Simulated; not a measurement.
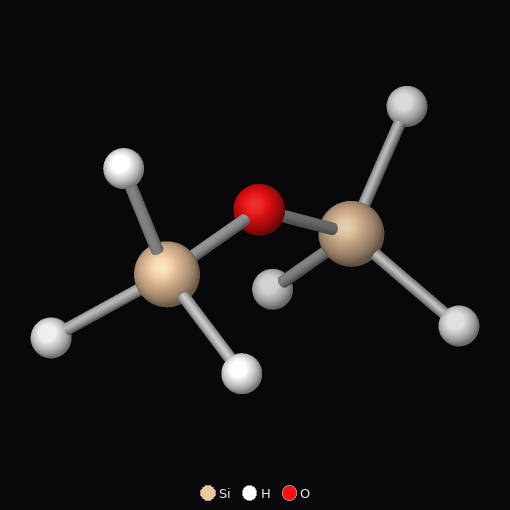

Ball-and-stick drawing of a structure.

Computed geometry: PBE0-D4/def2-TZVP optimisation.

Describe the molecule.

Formula H6OSi2. Coordination: 2 Si tetrahedral; 1 O bent.

The parts below concern this one geometry. Atoms keep their numbers from picture to picture.

**Shape**

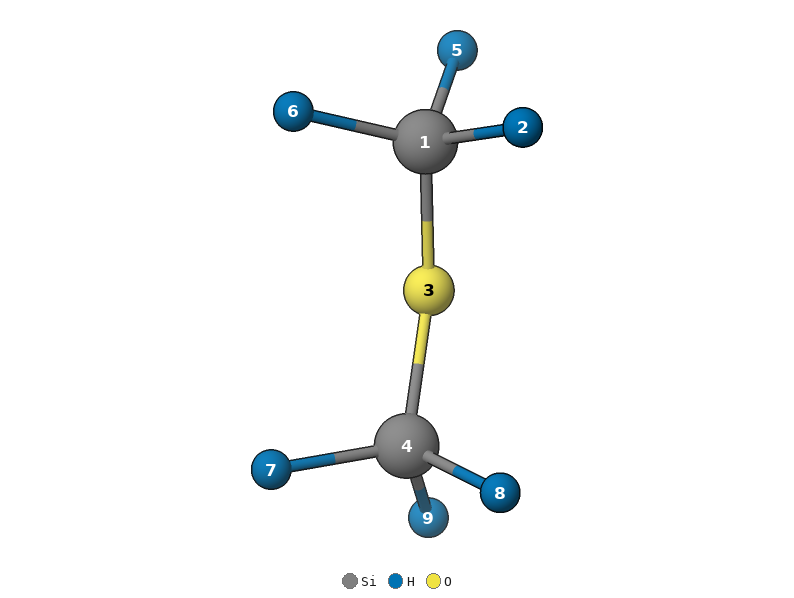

Atoms carry their numbers in the input.

Which atoms are bonded, and how long are the bonds?

```csv
bond,length (Å)
Si1–H2,1.486
Si1–O3,1.634
Si1–H5,1.483
Si1–H6,1.487
O3–Si4,1.634
Si4–H7,1.487
Si4–H8,1.486
Si4–H9,1.483
```

**Electronic properties**

Level of theory: RKS PBE0-D4/def2-TZVPP.

Predict the main results.

- HOMO energy (Kohn–Sham orbital): −8.74 eV
- LUMO energy (Kohn–Sham orbital): −0.22 eV
- HOMO–LUMO gap: 8.51 eV
- dispersion correction: −13.0 kJ/mol

**Dipole moment**

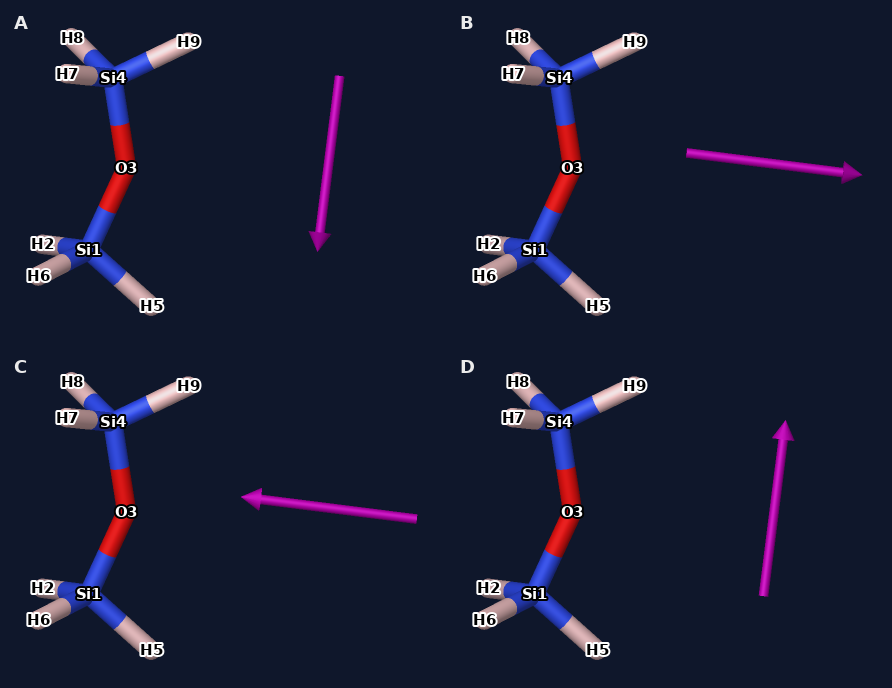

The same molecule four times, each with an arrow. Method: RKS PBE0-D4/def2-TZVP.

**Which arrow points along the dipole moment, from the negative to the positive end?**

C. The dipole moment is 0.28 D; it points from the side of H5, H9 to the side of H2, H6, H7, H8 (the outermost atoms at the two ends).

**Vibrations**

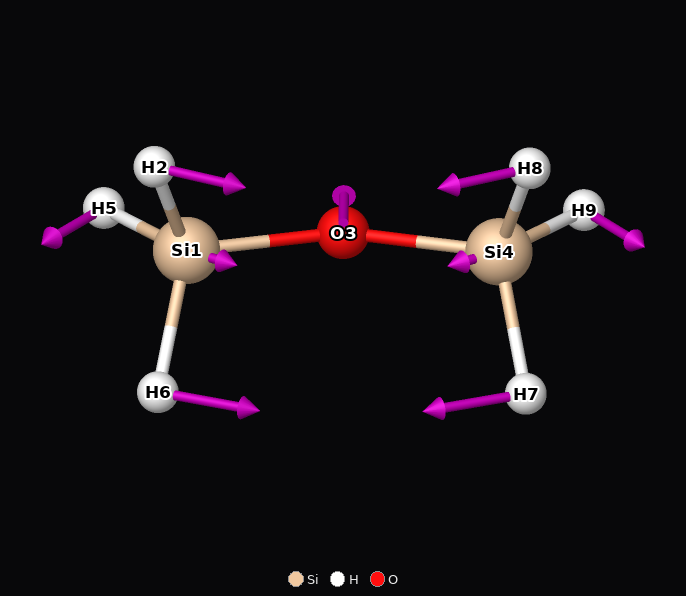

The arrows show one normal mode. Harmonic vibrations computed with RKS PBE0-D4/def2-TZVP at a stationary point of the same level.

**Describe the motion.**

Mostly Si–O–Si bending.

**Estimate its harmonic wavenumber.**

91 cm⁻¹; it is mode 3 of 21 counted from the lowest.

Timing: the PBE0-D4/def2-TZVP relaxation behind this (9 atoms in its input) took 30 s on 8 threads of Arm Neoverse V1. Launch command: `dft run in.yaml --threads 8 --pin off --events-out ev --progress --plain --max-ram 19148MiB`. The host was shared, and the program was a development build.
